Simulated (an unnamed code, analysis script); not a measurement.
## 1 ML Cr on Rh(111), fcc site, 1 substrate layer: E(M) from dE/dM

Runs at fixed total moment give both an energy and the field that holds the moment. Check by hand that one is the integral of the other for 1 ML Cr on Rh(111), fcc site, 1 substrate layer, and predict a withheld energy.

Program: the unnamed code. Level of theory: LDA, PAW set soft_1 (files made for PBE). Results are calculated unless marked as measured.

### Step 1. Set-up

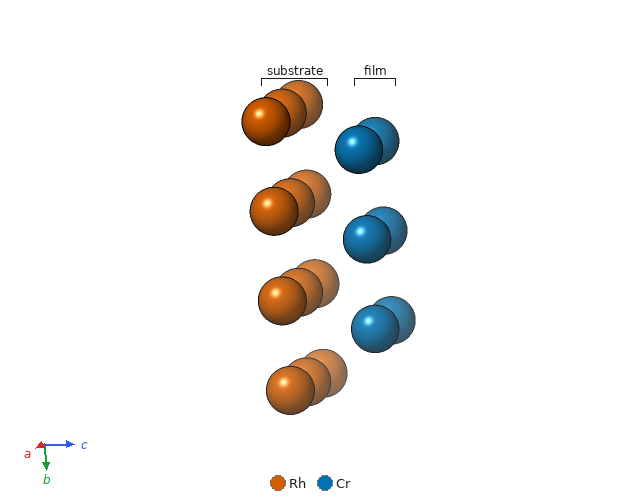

The cell as given, from the side, with the c axis across the page (rhodium orange, chromium blue). 2×3×1 cells are drawn. Some periodic images of atoms are drawn too.

The cell holds 2 atoms: 1 Rh and 1 Cr. Cell: a = 2.684 Å, b = 2.684 Å, c = 16.115 Å, α = 90.0°, β = 90.0°, γ = 120.0°. Pseudomorphic film on a typed substrate lattice, hard-sphere layer spacings, 14 Å of vacuum. Regions: substrate, 1 atom (1 Rh); film, 1 atom (1 Cr). Vacuum lies along c.

### Step 2. One of the runs

The input, input.yaml:

```yaml
crystal:
  lattice:
    - [2.683965, 0.0, 0.0]
    - [-1.341983, 2.324382, 0.0]
    - [0.0, 0.0, 16.115081]
  atoms:
    - { symbol: Rh, position: [0.0, 0.0, 0.434376] }
    - { symbol: Cr, position: [0.666667, 0.333333, 0.565624], spin: 0.136 }
magnetization:
  spin_polarized: true
  initial_magnetization: 0.136
  spin_locking: { lock_magnetization: hard }
kpoints:
  mp_grid: { grid: [23, 23, 1] }
hamiltonian:
  xc: lda
  pseudopotentials: { kind: paw, paw: { folder: soft_1 }, xc_functional: pbe }
scf:
  occupations: { method: fermi_dirac, width: 0.1 }
  max_iter: 120
  convergence: { dr2_threshold: 1.0e-08 }
  lower_state_search: "off"
basis:
  ecutwfc: 420.0
```

Command:

```
dft run input.yaml --threads 1 --pin off --max-ram 2560MiB --backend cpu --events-out ev --progress --plain --runs-dir out
```

Numbers of over 12 decimals in the logs are rounded to 6 here.

The log of the run:

```text
[...]
E_nonlocal   = 352.962823
  E_hartree    = 11658.470849
  E_xc         = -311.525153
  E_vxc        = -394.490556  (∫ρ·V_xc dr)
  E_paw        = -4644.995704  (= ΣΔE_a)
  E_vpaw       = -563.632552  (= ΣTr[D̂ρ^β])
  E_aug_tail   = 0.000794  (compensation charges beyond the density's cutoff)
  E_ewald      = 6879.928392
  E_core_change = 0.987607  (= ΣΔE_core)
  E_smearing   = -0.097134  (= −TS)
  E_closure    = 0.000000  (closes the sum)
  Σ components = -9599.306184   (vs F -9599.306184, Δ=0.00e0)
[key lines of the parts left out:]
SCF converged after 14 iterations
Magnetization: 0.1360 μB (15.5680 up, 15.4320 down)
Free energy (F): -9599.306184 eV
Fermi energy:    1.358113 (↑ 1.373663, ↓ 1.342563) eV
```

Elapsed: 32 s, on 1 thread of Arm Neoverse V1, shared host; peak memory 0.46 GiB.

### Step 3. The table

The runs differ in the fixed total moment M alone. Energies count from a run without spin. The field is B = (E_F↑ − E_F↓)/2μB.

| M (μB a cell) | E (meV a cell) | B (T) |
| --- | --- | --- |
| 0.136 | 1.06 | 269 |
| 0.273 | 4.27 | 544 |
| 0.409 | 9.63 | 817 |
| 0.545 | 17.11 | 1080 |
| 0.682 | ? | 1317 |
| 0.818 | 37.80 | 1512 |
| 0.955 | 50.41 | 1661 |
| 1.091 | 63.91 | 1762 |
| 1.227 | 78.04 | 1821 |
| 1.364 | 92.59 | 1845 |
| 1.5 | 107.13 | 1844 |

Wanted: E at M = 0.682 μB.

### Step 4. The relation

Moving δN electrons from the down to the up channel costs (E_F↑ − E_F↓) δN and raises M by 2 μB δN, so dE/dM = (E_F↑ − E_F↓)/2μB = B, and one tesla is 0.05788 meV per μB. Between neighbours the trapezoid rule gives ΔE ≈ ½ (B₁ + B₂) ΔM × 0.05788:

| from M | to M | ΔE by the rule (meV) | ΔE of the runs (meV) |
| --- | --- | --- | --- |
| 0.136 | 0.273 | 3.22 | 3.22 |
| 0.273 | 0.409 | 5.36 | 5.36 |
| 0.409 | 0.545 | 7.47 | 7.48 |
| 0.545 | 0.682 | 9.50 | ? |
| 0.682 | 0.818 | 11.13 | ? |
| 0.818 | 0.955 | 12.58 | 12.61 |
| 0.955 | 1.091 | 13.47 | 13.50 |
| 1.091 | 1.227 | 14.10 | 14.13 |
| 1.227 | 1.364 | 14.54 | 14.56 |
| 1.364 | 1.5 | 14.52 | 14.54 |

So E(0.682) ≈ 17.11 + ½ × (1080 + 1317) × 0.137 × 0.05788 = 26.61 meV.

### Step 5. Summary of results

| Quantity | Value |
| --- | --- |
| predicted energy | 26.6 meV |
| computed energy | 26.6 meV |

What this shows: The rule predicts 26.61 meV, and the run gave 26.64 meV; the trapezoid rule takes B as linear between the points. The field is positive throughout, so E rises with M over the whole range and no moment in it is held without a field. Only parallel starts were used; spin–orbit coupling and spin fluctuations are left out. Energies are free energies at a smearing of 0.1 eV, and with partly filled levels differences shift, at times strongly, as the smearing goes to zero. The cell was taken as built, with atoms unrelaxed. In doubt: the program's search for lower states was switched off, so a lower magnetic state than those reached may exist.

[Logs and program files are shortened in this print: banners, set-up blocks, solver, clock and traceback lines can be left out without a mark of their own.]

[Logs are printed without paths, hosts, clocks, repeated set-up lines and the standing remarks that a program may print on its own settings, such as how far it seeks lower states.]

[Hosts, paths, dates, database ids (printed as entryN), source tags and the programs' standing remarks are cut or masked in the printed files.]
